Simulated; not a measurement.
# A thicker film of MgF2 (110) from three thinner ones

In a field along its normal an insulating film takes a dipole p. Written as a length, p/(ε₀AE), it should grow by 1 − 1/ε for each ångström added.

**Method.** Plane waves with PAW datasets (the program's set soft_2), PBEsol; rutile films relaxed at a bulk in-plane lattice constant near the measured one, then held in weak fields of both signs with a dipole correction (A is the cell's area, E the outer field).

```
    run  distance between the outer atoms (Å)  p/(ε₀AE) (Å)
2 units                                 6.118         3.631
3 units                                 9.134         5.269
4 units                                12.537         6.946
5 units                                15.762             ?
```

**Question.** What value belongs in the row marked “?”, and how far can the other rows tell?

A least-squares line through the 3 rows shown has slope 0.5159 and intercept 0.5032; no row lies more than 0.054 Å off it. That slope means ε = 1/(1 − 0.5159) = 2.07. At 15.762 it gives 0.5159 × 15.762 + 0.5032 = 8.635 Å, beyond the rows fitted. Rounding and scatter of the rows alone allow about ±0.108 Å there.

The run itself gives 8.606 Å: a miss of −0.029 Å, or 0.3 % of the value. The length is met to within 1 %, though ε is more sensitive than the length: the two thickest films give ε = 2.06.

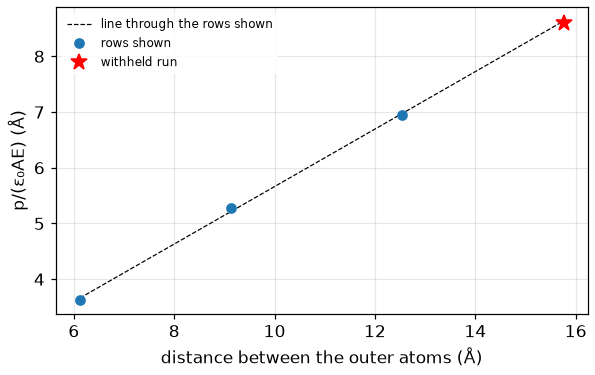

The fit and the withheld run.

**Limits.** This is the electronic response alone. A unit is one step of the cut along the normal (a plane, a pair of planes or a cell), and the layers relax along it, away from their bulk spacing where the functional's lattice constant differs from the one held.

Measured cost of this study's runs, whether or not they are used above (PBEsol, MgF2, k-mesh 8×4×1, cutoff 420 eV), all on 4 threads of Arm Neoverse V1, shared host:

| run | atoms | runs | wall time |
| --- | --- | --- | --- |
| relaxation of atoms | 12 | 3 | 36 to 46 s each |
| SCF | 12 | 3 | 13 to 14 s each |
| relaxation of atoms | 18 | 1 | 88 s |
| SCF | 18 | 3 | 26 to 28 s each |
| relaxation of atoms | 24 | 3 | 2.1 to 2.9 min each |
| SCF | 24 | 3 | 46 to 50 s each |
| relaxation of atoms | 30 | 1 | 4.4 min |
| SCF and DOS | 30 | 1 | 72 s |
| SCF | 30 | 2 | 78 to 80 s each |

[Logs are printed without paths, hosts, clocks, repeated set-up lines and the standing remarks that a program may print on its own settings, such as how far it seeks lower states.]
